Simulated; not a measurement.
```sh
dft run in.yaml --threads 3 --pin off --events-out ev --progress --plain --max-ram 6092MiB
```

```yaml
crystal:
  periodic: [false, false, false]
  atoms:
    - {symbol: Al, position_ang: [0.273910, -0.340262, -0.236787]}
    - {symbol: C, position_ang: [0.681585, 1.475384, -0.831462]}
    - {symbol: C, position_ang: [-1.501681, -1.131342, -0.310225]}
    - {symbol: O, position_ang: [1.509712, -1.343687, 0.373196]}
    - {symbol: H, position_ang: [-0.148456, 2.160467, -0.634531]}
    - {symbol: H, position_ang: [0.851712, 1.494528, -1.914027]}
    - {symbol: H, position_ang: [1.577462, 1.888066, -0.359839]}
    - {symbol: H, position_ang: [-1.491018, -2.183577, -0.017036]}
    - {symbol: H, position_ang: [-2.195575, -0.605946, 0.354737]}
    - {symbol: H, position_ang: [-1.928249, -1.063800, -1.316375]}
    - {symbol: H, position_ang: [2.416866, -1.056818, 0.460676]}
basis:
  gaussian: {orbitals: def2-TZVPP}
hamiltonian: {xc: {name: PBE-QIDH}}
```

What structure does this define?

Formula C₂H₇AlO. This geometry has C1 symmetry. Coordination: 1 Al trigonal planar; 2 C tetrahedral; 1 O bent.

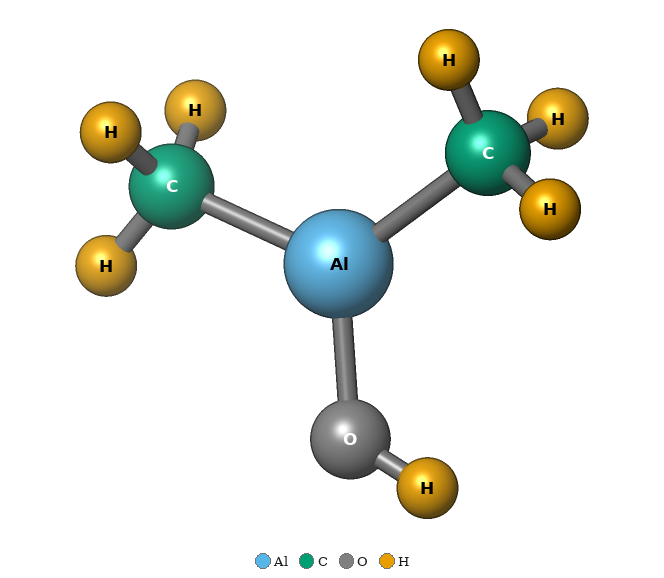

Timing: the run behind this (11 atoms in its input) needed 4.4 s (wall time) on 3 threads of Intel Xeon at 2.3 GHz. The host was shared, so the time is rough. The program was a development build.
